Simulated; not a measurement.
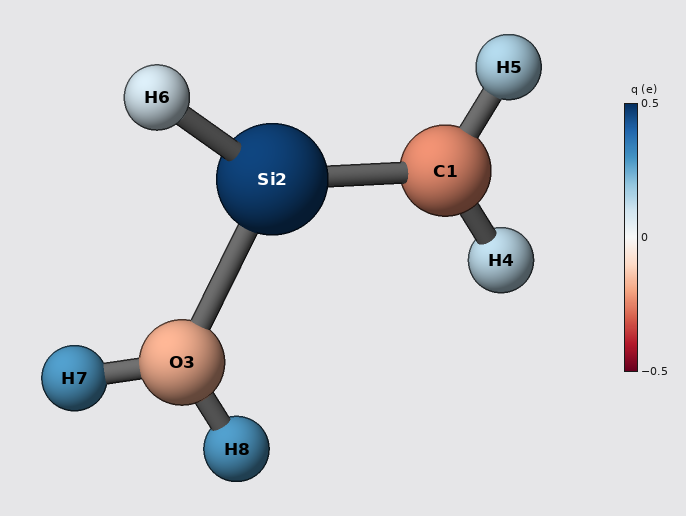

Atoms are coloured by their Mulliken charges. State: charge +1, singlet. The geometry was computed by an optimisation with PBE-D4/def2-SVP. No frequency run is at hand to confirm it as a minimum. Properties computed with RKS PBE-D4/def2-SVP.

Question: Which atom carries the highest charge (most positive or least negative)?

Answer: Si2 (0.46 e).

Question: And the lowest?

Answer: C1 (−0.23 e).

List the Mulliken charges.

```tsv
atom	value (e)
C1	−0.23
Si2	0.46
O3	−0.18
H4	0.13
H5	0.16
H6	0.09
H7	0.28
H8	0.28
```

Mulliken values depend strongly on the basis set and can even reverse the polarity of a bond.

The run behind this (8 atoms in its input) took 3.8 s on 2 threads of AMD EPYC 9R45. The host was shared, so the time is rough. The program was a development build.
